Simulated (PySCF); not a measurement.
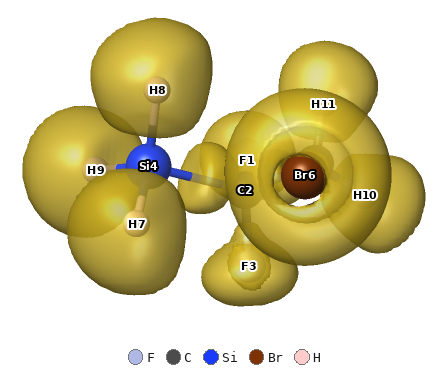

C2H5BrF2Si (SMILES FC(F)([SiH3])CBr). Isosurface of the ELF at 0.75 (yellow), seen from one side. Only the valence region is drawn (cores and ρ < 0.01 e/Å³ removed).

Geometry: GFN2-xTB.

These are results of PySCF, PBE0/pcSseg-1, SCF density, gas phase, non-relativistic, not measurements.

Input file:

```
{"job": {"xc": "PBE0", "basis": "pcSseg-1", "kind": "nmr", "pop": true}, "charge": 0, "multiplicity": 1}
F      0.414980    -1.800495    -0.393973
C      0.247487    -0.594051     0.245561
F      0.397067    -0.895498     1.573621
Si    -1.558079     0.063493    -0.065168
C      1.392355     0.299894    -0.197775
Br     1.004181     2.154703     0.171802
H     -1.850981     0.967237     1.037704
H     -1.515323     0.708902    -1.374642
H     -2.368665    -1.147948    -0.065552
H      2.319103     0.042797     0.317421
H      1.523300     0.203637    -1.274962
```

Run with:

```sh
OMP_NUM_THREADS=1 python ens_run.py task.json out
```

Q: Describe the localisation domains.

A: The ELF exceeds this value in one region between bonded Br–C atoms (shared pairs), one region between bonded C–C atoms (shared pairs), one region between bonded C–Si atoms (shared pairs), five regions around hydrogen nuclei, two regions on F in which the atom's valence shell and bonds are merged and one ring or bowl of non-bonding electrons around Br. Along the contacts the grid gives the following. C–F (1.37 Å): the ELF peaks at about 0.85 between the atoms: a polar covalent bond. C–C (1.52 Å): the ELF peaks at about 0.95 between the atoms, as expected for a covalent bond.

Run time: the PBE0/pcSseg-1 NMR shielding run behind this (11 atoms in its input) took 37 s on one thread of Intel Xeon Platinum 8488C, with a peak memory of 1.1 GiB. The host was shared, so the time is rough.
